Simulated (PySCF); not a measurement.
Input file:

```
{"job": {"kind": "uv", "xc": "PBE0", "basis": "def2-SVPD", "nstates": 8, "ntriplets": 3}, "charge": 0, "multiplicity": 1}
C     -0.909008     1.634405    -0.869079
C     -0.208314     0.749855    -0.180536
C      0.911238     1.101101     0.762727
O      1.952795     0.148388     0.694262
Ge     1.354650    -1.465409     0.259755
C     -0.451224    -0.739675    -0.251244
C     -1.381415    -1.039963     0.872272
O     -1.004820    -1.178389     2.005263
H     -1.716473     1.343205    -1.519605
H     -0.700312     2.688518    -0.804653
H      0.511310     1.143059     1.784776
H      1.337237     2.077414     0.517001
H      1.379517    -2.392333     1.442152
H      2.246002    -1.950363    -0.857830
H     -0.872035    -1.022888    -1.215270
H     -2.456747    -1.087979     0.616081
```

Run with:

```sh
OMP_NUM_THREADS=1 python probes_run.py task.json out
```

Geometry: GFN2-xTB.

Method: PBE0/def2-SVPD, SCF density, gas phase (PySCF 2.14.0).

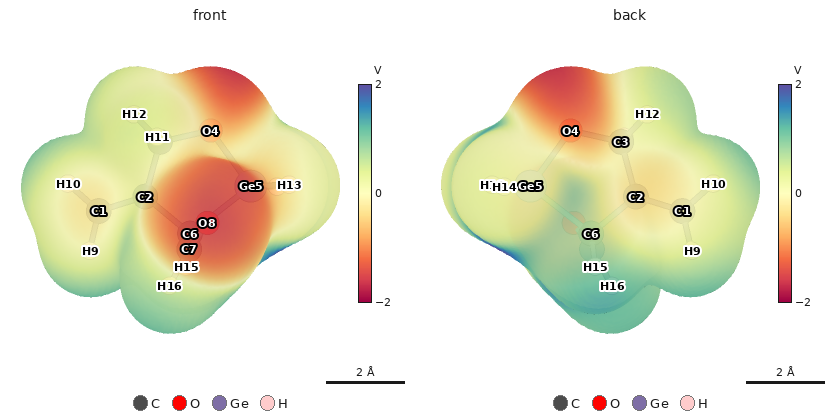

C5H8GeO2 (SMILES C=C1C[O][GeH2][C@H]1C=O). The molecular electrostatic potential painted on the density surface at 0.002 e/bohr³, seen from the front and from behind; red is negative and blue positive.

### Describe the electrostatic potential map.

The most negative region (about −1.6 V) lies over O4, the most positive (about +1.9 V) over Ge5. O4 is a likely acceptor of a hydrogen bond.

### What dipole moment does the calculation give?

Its dipole moment is 3.11 D.

Run time: the TDDFT PBE0/def2-SVPD run behind this (16 atoms in its input) needed 2.1 min (wall time) on one thread of Arm Neoverse N1, with a peak memory of 0.98 GiB. The host was shared, so the time is rough.
